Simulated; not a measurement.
# Hf2Sb3: one candidate of a structure search, part 2 of 3

Where does this trial cell of Hf2Sb3 go when cell and atoms are let free?

DFT PBE, scalar-relativistic, plane waves, PAW.

## 3. A loose first relaxation

Changes to input.yaml since step 2:

```diff
@@ -24 +24,6 @@
   eigenvalues: true
+relax:
+  adjacent_minimum: "off"
+  f_tol: 0.04
+  max_steps: 70
+  cell: { stress_tol: 0.4 }
```

Command:

```console
$ dft run input.yaml --threads 1 --pin off --max-ram 2048MiB --backend cpu --events-out ev --progress --plain --runs-dir out
```

The log of the run:

```text
Warning: RAYON_NUM_THREADS=1 ignored (pool sized by the plan → 1); use --threads N
Engine: dft, aarch64-unknown-linux-gnu
Pseudopotentials: kind: paw
Pseudopotential: Hf, paw, valence charge 26, recommended cutoff 420 eV (normal), Hf.paw
Pseudopotential: Sb, paw, valence charge 15, recommended cutoff 420 eV (normal), Sb.paw
Functional definition: PBE
  parameter kappa = 0.804
  parameter beta = 0.06672455060314922
  exchange = pbe_x(kappa = kappa, mu = beta*pi^2/3)
  correlation = pbe_c(beta = beta)
Crystal: 5 atoms, lattice volume = 124.259 Å³
Basis set: ecut = 420 eV, 2469 PW (Γ), exchange–correlation on 72×72×72 points (8 copies of the dense FFT grid, shifted against one another)
Bands: 59, of which v1, the nominal top of the filled ones, is band 49 counted from 1 (48 counted from 0)
Symmetry: 48 space group operations
Space group: Pm-3m (ITA 221), of the structure as read, at distance tolerance 5.0e-5 Å
k-points: 10 of 64
Non-local potential: Hf, projectors of the file, l = 0: 3, l = 1: 2, l = 2: 2, l = 3: 3
Non-local potential: Sb, projectors of the file, l = 0: 2, l = 1: 2, l = 2: 2, l = 3: 2
PAW form: soft (Blöchl's): semilocal exchange-correlation on the pseudo side does not see the compensation charge
PAW one-centre angular grid: Hf, 590 points (default); XC on 64 Gauss nodes
PAW one-centre angular grid: Sb, 590 points (default); XC on 64 Gauss nodes
Initial density: superposition of atomic densities (neutral atoms: chi_scale 0, normalization atom), corrected by the library's trained network
Initial wavefunctions: pseudopotential atomic-orbital guess
Functional: x = pbe(κ = 0.804, μ = 0.2195149727645171), c = pbe(β = 0.06672455060314922)
SCF iter   1: F=—  HF=-50890.648735 eV  |F-HF|=—  |Δ(HF+E_count)|=         —  Δρ=7.66e-3  dr2=2.86e-1  ethr=1.77e-3  ⟨swp⟩=6.6  Hψ=2057  notcnv=0
preconditioner: auto → Kerker (q_TF=auto, 2.618 Å⁻¹)  [metal: Δε(μ)=0.089 eV  Ē_g=18.664 eV  σ=0.100 eV  W_gap=0.40  n_scr=32 (ndim 8)  ℏωp=30.0 eV  f_vac=0.000  D(μ)=7.40/eV (n_scr^D=80)]
SCF iter   2: F=—  HF=-50890.609190 eV  |F-HF|=—  |Δ(HF+E_count)|=   3.95e-2  Δρ=3.07e-3  dr2=2.89e-2  ethr=2.95e-4  ⟨swp⟩=1.1  Hψ=681  notcnv=0  defer=6
SCF iter   3: F=—  HF=-50890.607213 eV  |F-HF|=—  |Δ(HF+E_count)|=   1.98e-3  Δρ=1.49e-3  dr2=5.77e-3  ethr=2.98e-5  ⟨swp⟩=2.0  Hψ=786  notcnv=0  defer=6
SCF iter   4: F=—  HF=-50890.606433 eV  |F-HF|=—  |Δ(HF+E_count)|=   7.80e-4  Δρ=1.14e-3  dr2=3.62e-3  ethr=5.95e-6  ⟨swp⟩=2.1  Hψ=1035  notcnv=0  defer=6
SCF iter   5: F=—  HF=-50890.606127 eV  |F-HF|=—  |Δ(HF+E_count)|=   3.06e-4  Δρ=5.01e-4  dr2=6.82e-4  ethr=3.74e-6  ⟨swp⟩=1.8  Hψ=589  notcnv=0  defer=6
SCF iter   6: F=—  HF=-50890.606044 eV  |F-HF|=—  |Δ(HF+E_count)|=   8.33e-5  Δρ=1.70e-4  dr2=5.27e-5  ethr=7.03e-7  ⟨swp⟩=2.0  Hψ=985  notcnv=0  defer=6
SCF iter   7: F=—  HF=-50890.606060 eV  |F-HF|=—  |Δ(HF+E_count)|=   1.59e-5  Δρ=8.01e-5  dr2=9.69e-6  ethr=5.44e-8  ⟨swp⟩=2.0  Hψ=1030  notcnv=0  defer=6
SCF iter   8: F=—  HF=-50890.606057 eV  |F-HF|=—  |Δ(HF+E_count)|=   2.90e-6  Δρ=2.68e-5  dr2=1.51e-6  ethr=9.99e-9  ⟨swp⟩=2.0  Hψ=1026  notcnv=0  defer=6
SCF iter   9: F=—  HF=-50890.606057 eV  |F-HF|=—  |Δ(HF+E_count)|=   2.04e-7  Δρ=9.92e-6  dr2=1.47e-7  ethr=1.56e-9  ⟨swp⟩=2.0  Hψ=1040  notcnv=0  defer=6
SCF iter  10: F=-50890.606057 eV  HF=-50890.606057 eV  |F-HF|=5.57e-9  |Δ(HF+E_count)|=   6.55e-9  Δρ=2.35e-6  dr2=1.52e-8  ethr=1.03e-10  ⟨swp⟩=9.6  Hψ=2212  notcnv=0
SCF 1 converged in 10 iterations: F = -50890.606057 eV  dr2 = 1.52e-8
relax step   1: F+E_penalty+E_count = -50890.60605729 eV  Δ(F+E_penalty+E_count) = +0.000e0 eV  max|allowed force component| = 4.123e-29 eV/Å  Δτ_max = 0.0000 Å  P = +22.280 GPa  Ω = 124.259 Å³  (10 SCF iters, dr2 threshold 1.00e-7 eV, accepted)
Crystal: 5 atoms, lattice volume = 143.332 Å³
Basis set: ecut = 420 eV, 2801 PW (Γ), exchange–correlation on 72×72×72 points (8 copies of the dense FFT grid, shifted against one another)
Initial density: handed on by an earlier stage of this run
Initial wavefunctions: those handed on with the density
iter 1 solved again at ethr=1.28e-3 eV; its pass at ethr=3.10e-3 eV (dr2=1.25e0 eV) is discarded
SCF iter   1: F=—  HF=-50892.546141 eV  |F-HF|=—  |Δ(HF+E_count)|=         —  Δρ=1.57e-2  dr2=1.24e0  ethr=1.28e-3  ⟨swp⟩=1.0  Hψ=3093  notcnv=0
preconditioner: auto → Kerker (q_TF=auto, 2.556 Å⁻¹)  [metal: Δε(μ)=0.043 eV  Ē_g=10.668 eV  σ=0.100 eV  W_gap=0.24  n_scr=32 (ndim 8)  ℏωp=22.1 eV  f_vac=0.002  D(μ)=8.98/eV (n_scr^D=80)]
SCF iter   2: F=—  HF=-50892.367074 eV  |F-HF|=—  |Δ(HF+E_count)|=   1.79e-1  Δρ=9.91e-3  dr2=4.96e-1  ethr=1.28e-3  ⟨swp⟩=2.1  Hψ=701  notcnv=0
SCF iter   3: F=—  HF=-50892.278235 eV  |F-HF|=—  |Δ(HF+E_count)|=   8.88e-2  Δρ=2.31e-3  dr2=5.81e-3  ethr=5.12e-4  ⟨swp⟩=2.7  Hψ=899  notcnv=0  defer=8
SCF iter   4: F=—  HF=-50892.256407 eV  |F-HF|=—  |Δ(HF+E_count)|=   2.18e-2  Δρ=1.16e-3  dr2=3.52e-3  ethr=5.99e-6  ⟨swp⟩=3.0  Hψ=1364  notcnv=0  defer=9
SCF iter   5: F=—  HF=-50892.258118 eV  |F-HF|=—  |Δ(HF+E_count)|=   1.71e-3  Δρ=9.43e-4  dr2=4.13e-3  ethr=3.63e-6  ⟨swp⟩=2.2  Hψ=1046  notcnv=0  defer=9
SCF iter   6: F=—  HF=-50892.257327 eV  |F-HF|=—  |Δ(HF+E_count)|=   7.90e-4  Δρ=2.61e-4  dr2=2.88e-4  ethr=3.63e-6  ⟨swp⟩=2.0  Hψ=864  notcnv=0  defer=9
SCF iter   7: F=—  HF=-50892.257293 eV  |F-HF|=—  |Δ(HF+E_count)|=   3.41e-5  Δρ=1.31e-4  dr2=4.18e-5  ethr=2.97e-7  ⟨swp⟩=2.0  Hψ=1027  notcnv=0  defer=10
SCF iter   8: F=—  HF=-50892.257298 eV  |F-HF|=—  |Δ(HF+E_count)|=   4.65e-6  Δρ=5.09e-5  dr2=1.01e-5  ethr=4.31e-8  ⟨swp⟩=2.0  Hψ=998  notcnv=0  defer=10
SCF iter   9: F=-50892.257297 eV  HF=-50892.257297 eV  |F-HF|=9.02e-9  |Δ(HF+E_count)|=   4.19e-7  Δρ=1.28e-5  dr2=2.87e-7  ethr=5.15e-10  ⟨swp⟩=9.3  Hψ=2892  notcnv=0
SCF 2 converged in 9 iterations: F = -50892.257297 eV  dr2 = 2.87e-7
relax step   2: F+E_penalty+E_count = -50892.25729745 eV  Δ(F+E_penalty+E_count) = -1.651e0 eV  max|allowed force component| = 2.661e-29 eV/Å  Δτ_max = 0.0000 Å  P = +7.090 GPa  Ω = 143.332 Å³  energy of the carried Pulay correction = -5.298e-3 eV  (9 SCF iters, dr2 threshold 5.00e-7 eV, accepted)
Crystal: 5 atoms, lattice volume = 154.366 Å³
Basis set: ecut = 420 eV, 2969 PW (Γ), exchange–correlation on 72×72×72 points (8 copies of the dense FFT grid, shifted against one another)
iter 1 solved again at ethr=3.28e-4 eV; its pass at ethr=3.10e-3 eV (dr2=3.18e-1 eV) is discarded
SCF iter   1: F=—  HF=-50892.621026 eV  |F-HF|=—  |Δ(HF+E_count)|=         —  Δρ=7.52e-3  dr2=3.22e-1  ethr=3.28e-4  ⟨swp⟩=1.0  Hψ=2553  notcnv=0
preconditioner: auto → Kerker (q_TF=auto, 2.525 Å⁻¹)  [metal: Δε(μ)=0.014 eV  Ē_g=10.633 eV  σ=0.100 eV  W_gap=0.08  n_scr=32 (ndim 8)  ℏωp=21.3 eV  f_vac=0.005  D(μ)=9.77/eV (n_scr^D=92)]
SCF iter   2: F=—  HF=-50892.575676 eV  |F-HF|=—  |Δ(HF+E_count)|=   4.53e-2  Δρ=4.68e-3  dr2=1.28e-1  ethr=3.28e-4  ⟨swp⟩=1.4  Hψ=609  notcnv=0
SCF iter   3: F=—  HF=-50892.564966 eV  |F-HF|=—  |Δ(HF+E_count)|=   1.07e-2  Δρ=2.17e-3  dr2=6.56e-3  ethr=1.31e-4  ⟨swp⟩=2.1  Hψ=1181  notcnv=0
SCF iter   4: F=—  HF=-50892.549009 eV  |F-HF|=—  |Δ(HF+E_count)|=   1.60e-2  Δρ=6.04e-4  dr2=5.33e-4  ethr=6.76e-6  ⟨swp⟩=3.0  Hψ=1166  notcnv=0
SCF iter   5: F=—  HF=-50892.548043 eV  |F-HF|=—  |Δ(HF+E_count)|=   9.66e-4  Δρ=2.60e-4  dr2=1.89e-4  ethr=5.50e-7  ⟨swp⟩=3.0  Hψ=1325  notcnv=0
SCF iter   6: F=—  HF=-50892.548031 eV  |F-HF|=—  |Δ(HF+E_count)|=   1.27e-5  Δρ=1.44e-4  dr2=4.02e-5  ethr=1.94e-7  ⟨swp⟩=2.0  Hψ=1060  notcnv=0
SCF iter   7: F=—  HF=-50892.547994 eV  |F-HF|=—  |Δ(HF+E_count)|=   3.63e-5  Δρ=6.72e-5  dr2=1.75e-5  ethr=4.15e-8  ⟨swp⟩=2.0  Hψ=1070  notcnv=0
SCF iter   8: F=—  HF=-50892.547982 eV  |F-HF|=—  |Δ(HF+E_count)|=   1.21e-5  Δρ=2.96e-5  dr2=2.90e-6  ethr=1.81e-8  ⟨swp⟩=2.0  Hψ=1069  notcnv=0
SCF iter   9: F=—  HF=-50892.547982 eV  |F-HF|=—  |Δ(HF+E_count)|=   4.64e-7  Δρ=9.74e-6  dr2=2.81e-7  ethr=5.15e-10  ⟨swp⟩=5.2  Hψ=2945  notcnv=0
SCF iter  10: F=-50892.547982 eV  HF=-50892.547982 eV  |F-HF|=2.75e-8  |Δ(HF+E_count)|=   1.36e-7  Δρ=4.12e-6  dr2=5.14e-8  ethr=2.90e-10  ⟨swp⟩=4.0  Hψ=2087  notcnv=0
SCF 3 converged in 10 iterations: F = -50892.547982 eV  dr2 = 5.14e-8
relax step   3: F+E_penalty+E_count = -50892.54798163 eV  Δ(F+E_penalty+E_count) = -2.907e-1 eV  max|allowed force component| = 9.487e-29 eV/Å  Δτ_max = 0.0000 Å  P = +1.728 GPa  Ω = 154.366 Å³  energy of the carried Pulay correction = -8.035e-3 eV  (10 SCF iters, dr2 threshold 5.00e-7 eV, accepted)
Crystal: 5 atoms, lattice volume = 159.604 Å³
Basis set: ecut = 420 eV, 3119 PW (Γ), exchange–correlation on 72×72×72 points (8 copies of the dense FFT grid, shifted against one another)
iter 1 solved again at ethr=6.96e-5 eV; its pass at ethr=3.10e-3 eV (dr2=6.75e-2 eV) is discarded
SCF iter   1: F=—  HF=-50892.583845 eV  |F-HF|=—  |Δ(HF+E_count)|=         —  Δρ=3.34e-3  dr2=6.79e-2  ethr=6.96e-5  ⟨swp⟩=1.1  Hψ=2900  notcnv=0
preconditioner: auto → Kerker (q_TF=auto, 2.511 Å⁻¹)  [metal: Δε(μ)=0.004 eV  Ē_g=10.640 eV  σ=0.100 eV  W_gap=0.02  n_scr=32 (ndim 8)  ℏωp=21.0 eV  f_vac=0.005  D(μ)=9.33/eV (n_scr^D=80)]
SCF iter   2: F=—  HF=-50892.574837 eV  |F-HF|=—  |Δ(HF+E_count)|=   9.01e-3  Δρ=2.02e-3  dr2=2.53e-2  ethr=6.96e-5  ⟨swp⟩=1.4  Hψ=595  notcnv=0
SCF iter   3: F=—  HF=-50892.571370 eV  |F-HF|=—  |Δ(HF+E_count)|=   3.47e-3  Δρ=6.86e-4  dr2=1.07e-3  ethr=2.60e-5  ⟨swp⟩=2.0  Hψ=761  notcnv=0
SCF iter   4: F=—  HF=-50892.569608 eV  |F-HF|=—  |Δ(HF+E_count)|=   1.76e-3  Δρ=2.07e-4  dr2=9.48e-5  ethr=1.10e-6  ⟨swp⟩=2.2  Hψ=1073  notcnv=0
SCF iter   5: F=—  HF=-50892.569649 eV  |F-HF|=—  |Δ(HF+E_count)|=   4.12e-5  Δρ=1.86e-4  dr2=8.60e-5  ethr=9.77e-8  ⟨swp⟩=3.0  Hψ=1252  notcnv=0
SCF iter   6: F=—  HF=-50892.569594 eV  |F-HF|=—  |Δ(HF+E_count)|=   5.55e-5  Δρ=7.37e-5  dr2=2.12e-5  ethr=8.87e-8  ⟨swp⟩=2.1  Hψ=1072  notcnv=0
SCF iter   7: F=—  HF=-50892.569586 eV  |F-HF|=—  |Δ(HF+E_count)|=   8.27e-6  Δρ=3.00e-5  dr2=2.98e-6  ethr=2.19e-8  ⟨swp⟩=2.0  Hψ=1032  notcnv=0
SCF iter   8: F=-50892.569586 eV  HF=-50892.569586 eV  |F-HF|=2.90e-7  |Δ(HF+E_count)|=   8.30e-7  Δρ=9.64e-6  dr2=3.72e-7  ethr=5.15e-10  ⟨swp⟩=5.1  Hψ=2810  notcnv=0
SCF 4 converged in 8 iterations: F = -50892.569586 eV  dr2 = 3.72e-7
relax step   4: F+E_penalty+E_count = -50892.56958616 eV  Δ(F+E_penalty+E_count) = -2.160e-2 eV  max|allowed force component| = 1.977e-29 eV/Å  Δτ_max = 0.0000 Å  P = -0.285 GPa  Ω = 159.604 Å³  energy of the carried Pulay correction = -9.260e-3 eV  (8 SCF iters, dr2 threshold 5.00e-7 eV, accepted)
Basis set: ecut = 420 eV, 3119 PW (Γ), exchange–correlation on 80×80×80 points (8 copies of the dense FFT grid, shifted against one another)
Initial wavefunctions: pseudopotential atomic-orbital guess (no wavefunctions were taken with the density)
iter 1 solved again at ethr=5.31e-7 eV; its pass at ethr=3.10e-3 eV (dr2=5.15e-4 eV) is discarded
SCF iter   1: F=—  HF=-50892.585716 eV  |F-HF|=—  |Δ(HF+E_count)|=         —  Δρ=2.74e-4  dr2=2.49e-5  ethr=5.31e-7  ⟨swp⟩=3.2  Hψ=3322  notcnv=0
preconditioner: auto → Kerker (q_TF=auto, 2.511 Å⁻¹)  [metal: Δε(μ)=0.009 eV  Ē_g=10.702 eV  σ=0.100 eV  W_gap=0.05  n_scr=32 (ndim 8)  ℏωp=21.0 eV  f_vac=0.005  D(μ)=9.38/eV (n_scr^D=80)]
SCF iter   2: F=—  HF=-50892.585713 eV  |F-HF|=—  |Δ(HF+E_count)|=   3.02e-6  Δρ=1.91e-4  dr2=2.91e-5  ethr=2.57e-8  ⟨swp⟩=2.8  Hψ=1118  notcnv=0
SCF iter   3: F=—  HF=-50892.585719 eV  |F-HF|=—  |Δ(HF+E_count)|=   5.74e-6  Δρ=9.13e-5  dr2=5.95e-6  ethr=2.57e-8  ⟨swp⟩=2.3  Hψ=963  notcnv=0
SCF iter   4: F=—  HF=-50892.585726 eV  |F-HF|=—  |Δ(HF+E_count)|=   6.40e-6  Δρ=8.15e-6  dr2=1.25e-7  ethr=6.13e-9  ⟨swp⟩=2.0  Hψ=1076  notcnv=0
SCF iter   5: F=—  HF=-50892.585726 eV  |F-HF|=—  |Δ(HF+E_count)|=   1.20e-7  Δρ=4.99e-6  dr2=3.46e-8  ethr=1.29e-10  ⟨swp⟩=2.0  Hψ=1070  notcnv=0
SCF iter   6: F=—  HF=-50892.585726 eV  |F-HF|=—  |Δ(HF+E_count)|=   1.53e-9  Δρ=3.01e-6  dr2=1.18e-8  ethr=3.57e-11  ⟨swp⟩=2.0  Hψ=1078  notcnv=0
SCF iter   7: F=-50892.585726 eV  HF=-50892.585726 eV  |F-HF|=3.64e-10  |Δ(HF+E_count)|=   8.37e-9  Δρ=9.52e-7  dr2=2.39e-9  ethr=3.30e-12  ⟨swp⟩=3.2  Hψ=2311  notcnv=0
SCF 5 converged in 7 iterations: F = -50892.585726 eV  dr2 = 2.39e-9
relax step   5: F+E_penalty+E_count = -50892.58572574 eV  Δ(F+E_penalty+E_count) = -1.614e-2 eV  max|allowed force component| = 3.405e-29 eV/Å  Δτ_max = 0.0000 Å  P = -0.108 GPa  Ω = 159.604 Å³  stress off target by 1.08e-1 GPa  SCF on the basis re-selected at this cell (its energy is not comparable with the rows above)  (7 SCF iters)
basis re-selected at this cell: Δ(F+E_penalty+E_count) = -1.614e-2 eV, ΔP = +0.177 GPa vs the last step (what re-selecting the basis moved, of the pressure what is left beyond the Pulay correction that the steps carried, after the strain that the cell walked since its last selection, with what the two solves' SCF thresholds leave and, on support functions, any second-order correction that the steps lacked; it is no measure of the basis error at this ecutwfc). The dense FFT grid was sized anew with the basis: this SCF ran on 40×40×40 points, the steps before it on 36×36×36, so part of this shift can come from that change (see relax.cell in the input reference). This SCF's stress stands 1.08e-1 GPa from its target on what of the cell is left free (relax.cell.stress_tol is 4.00e-1 GPa) and its largest allowed force component is 3.41e-29 eV/Å (relax.f_tol is 4.00e-2 eV/Å): within both
SCF converged after 7 iterations
Free energy (F): -50892.585726 eV
Harris-Foulkes:  -50892.585726 eV  (|F-HF|=3.64e-10)
Internal energy: -50892.538827 eV  (E = F + TS)
E sigma→0 (E₀):  -50892.562276 eV
Entropy (-TS):   -0.046898 eV (-9.380 meV/atom)
Fermi energy:    10.698349 eV
--- Per-component energies (eV) ---
  E_band       = -914.944812
  E_kinetic    = 1461.685988
  E_local      = -18750.895221  (includes V_loc(G=0)·N_el)
  E_nonlocal   = -1402.206945
  E_hartree    = 8613.294054
  E_xc         = -1010.270658
  E_vxc        = -814.264007  (∫ρ·V_xc dr)
  E_paw        = -27580.367324  (= ΣΔE_a)
  E_vpaw       = 1364.145429  (= ΣTr[D̂ρ^β])
  E_aug_tail   = -0.000007  (compensation charges beyond the density's cutoff)
  E_ewald      = -12223.778715
  E_smearing   = -0.046898  (= −TS)
  E_closure    = -0.000000  (closes the sum)
  Σ components = -50892.585726   (vs F -50892.585726, Δ=0.00e0)
--- Forces (eV/Å), atoms counted from 1 ---
  atom   1  Hf     0.00000000    -0.00000000    -0.00000000
  atom   2  Hf     0.00000000     0.00000000     0.00000000
  atom   3  Sb    -0.00000000    -0.00000000     0.00000000
  atom   4  Sb    -0.00000000     0.00000000     0.00000000
  atom   5  Sb    -0.00000000    -0.00000000     0.00000000
  max |Σ_I F_I| component: 2.02e-29 eV/Å
--- Stress (GPa, compression-positive) ---
       -0.108492       0.000000       0.000000
        0.000000      -0.108492      -0.000000
        0.000000      -0.000000      -0.108492
  P = ⅓ Tr σ = -0.1085 GPa (-1.085 kbar)
--- Band table (eV; the first three rows and the last of 10) ---
  k-point 0: bands = ["-53.5892", "-51.2651", "-22.0953", "-22.0953", "-22.0953", "-20.0491", "-20.0491", "-20.0491", "-18.0559", "-18.0559", "-18.0516", "-18.0516", "-18.0516", "-18.0426", "-17.9982", "-17.9936", "-17.9936", "-17.9781", "-17.9781", "-17.9781", "-17.9484", "-17.9484", "-17.9484", "-3.5673", "-3.5673", "-3.5673", "-3.5671", "-3.5671", "-3.5671", "-3.5659", "-1.2327", "-1.2260", "-1.2260", "-1.2260", "-1.2256", "-1.2256", "-1.2256", "-0.0337", "2.1419", "2.1419", "7.5791", "7.5791", "7.5791", "9.4135", "10.5034", "10.5034", "10.5034", "10.6609", "10.6609", "10.6609", "10.7728", "10.7728", "11.8205", "11.8205", "11.8205", "11.8644", "11.8644", "11.8644", "14.2049"]
  k-point 1: bands = ["-53.5892", "-51.2650", "-22.0955", "-22.0953", "-22.0953", "-20.0967", "-20.0510", "-20.0510", "-18.0558", "-18.0542", "-18.0516", "-18.0515", "-18.0515", "-18.0442", "-17.9967", "-17.9936", "-17.9782", "-17.9725", "-17.9725", "-17.9513", "-17.9513", "-17.9484", "-17.9373", "-3.5673", "-3.5672", "-3.5672", "-3.5672", "-3.5671", "-3.5671", "-3.5659", "-1.2327", "-1.2293", "-1.2259", "-1.2259", "-1.2257", "-1.2248", "-1.2248", "0.2206", "1.9944", "2.1745", "7.1291", "7.7137", "7.7137", "9.2450", "9.2450", "9.3544", "9.4546", "10.6665", "11.0179", "11.1643", "11.1747", "11.1747", "11.6261", "12.0374", "12.0374", "12.1263", "12.9869", "12.9869", "14.1422"]
  k-point 2: bands = ["-53.5892", "-51.2649", "-22.0957", "-22.0953", "-22.0953", "-20.1419", "-20.0529", "-20.0529", "-18.0557", "-18.0515", "-18.0515", "-18.0515", "-18.0514", "-18.0469", "-17.9966", "-17.9936", "-17.9783", "-17.9633", "-17.9633", "-17.9578", "-17.9578", "-17.9484", "-17.8819", "-3.5674", "-3.5673", "-3.5672", "-3.5672", "-3.5670", "-3.5670", "-3.5659", "-1.2327", "-1.2320", "-1.2259", "-1.2259", "-1.2257", "-1.2238", "-1.2238", "0.5821", "1.7172", "2.2082", "7.3566", "7.8908", "8.0060", "8.0060", "8.5148", "8.5148", "8.9640", "10.9691", "10.9691", "11.0320", "11.1880", "11.3236", "12.6449", "12.7685", "12.8880", "12.8880", "12.9995", "13.7354", "13.7354"]
  k-point 9: bands = ["-53.5892", "-51.2645", "-22.0956", "-22.0956", "-22.0956", "-20.1487", "-20.1487", "-20.1487", "-18.0565", "-18.0521", "-18.0521", "-18.0521", "-18.0491", "-18.0491", "-17.9643", "-17.9643", "-17.9643", "-17.9593", "-17.9593", "-17.9593", "-17.8736", "-17.8736", "-17.8736", "-3.5673", "-3.5673", "-3.5673", "-3.5670", "-3.5670", "-3.5670", "-3.5659", "-1.2327", "-1.2310", "-1.2310", "-1.2310", "-1.2231", "-1.2231", "-1.2231", "2.0031", "2.0031", "2.0031", "5.2033", "6.8051", "6.8051", "6.8051", "8.2301", "8.2301", "9.0259", "11.3930", "11.3930", "11.3930", "11.4207", "11.4207", "12.6468", "12.6468", "12.6468", "13.2264", "13.2264", "13.2264", "17.0109"]
--- Relaxed structure (4 steps of the walk, 4 accepted, 1 SCFs on fresh bases) ---
  F+E_penalty+E_count = -50892.58572574 eV   max|allowed force component| = 3.405e-29 eV/Å   (the final SCF, on the basis selected at the relaxed cell)
  cell:  # Å, volume = 159.6040 Å³
    - [5.4243526853231545, 2.8327219598695592e-33, -8.9876730738071e-34]
    - [2.8327219598695592e-33, 5.4243526853231545, 2.5679065925163143e-34]
    - [-8.9876730738071e-34, 2.5679065925163143e-34, 5.4243526853231545]
  atoms:
    - { symbol: Hf, position: [0.5, 0.5, 0.5] }
    - { symbol: Hf, position: [-6.83454114016371e-37, -8.040636634620798e-38, 8.040636635242384e-38] }
    - { symbol: Sb, position: [0.5, -1.8895496092235082e-36, -1.1256891288929903e-36] }
    - { symbol: Sb, position: [-1.2865018616084043e-36, 0.5, 4.824381980940642e-37] }
    - { symbol: Sb, position: [-1.2865018616054321e-36, -6.834541139732947e-37, 0.5] }
```

Run time: 37 s. Hardware: 1 thread of Arm Neoverse V1, shared host; peak memory 0.44 GiB.

Step by step:

```
step  E - E(step 1) (eV/cell)  largest force component (eV/Å)  pressure (GPa)  volume (Å³)
   1                   0.0000                          0.0000           22.28       124.26
   2                  -1.6512                          0.0000            7.09       143.33
   3                  -1.9419                          0.0000            1.73       154.37
   4                  -1.9635                          0.0000           -0.29       159.60
   5                  -1.9797                          0.0000           -0.11       159.60
```

Step 1 is the start. Step 5 repeats the geometry before it on a plane-wave basis chosen anew for that cell, so its energy need not be comparable with the rows above.

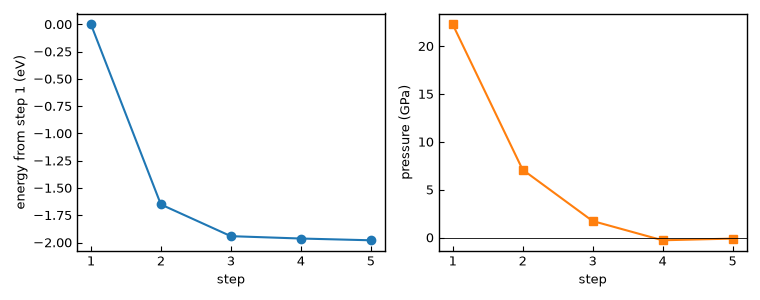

Energy and pressure along the relaxation.

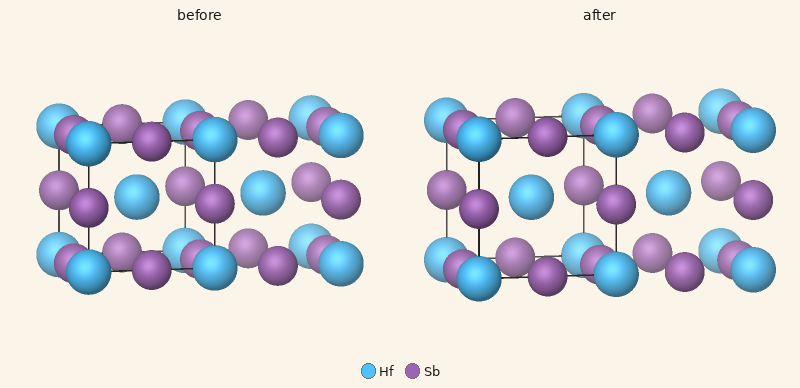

The structure before (left) and after (right) the relaxation, drawn at the same scale.

|  | before | after | change |
| --- | --- | --- | --- |
| a (Å) | 4.990 | 5.424 | +8.7 % |
| b (Å) | 4.990 | 5.424 | +8.7 % |
| c (Å) | 4.990 | 5.424 | +8.7 % |
| volume (Å³/atom) | 24.85 | 31.92 | +28.4 % |
| shortest distance (Å) | 2.495 | 2.712 | +8.7 % |
| space group (0.01 Å) | Pm-3m | Pm-3m | same |

The run keeps the 48 symmetry operations of the start, so it could not have lowered the symmetry.

[end of part 2 of 3]
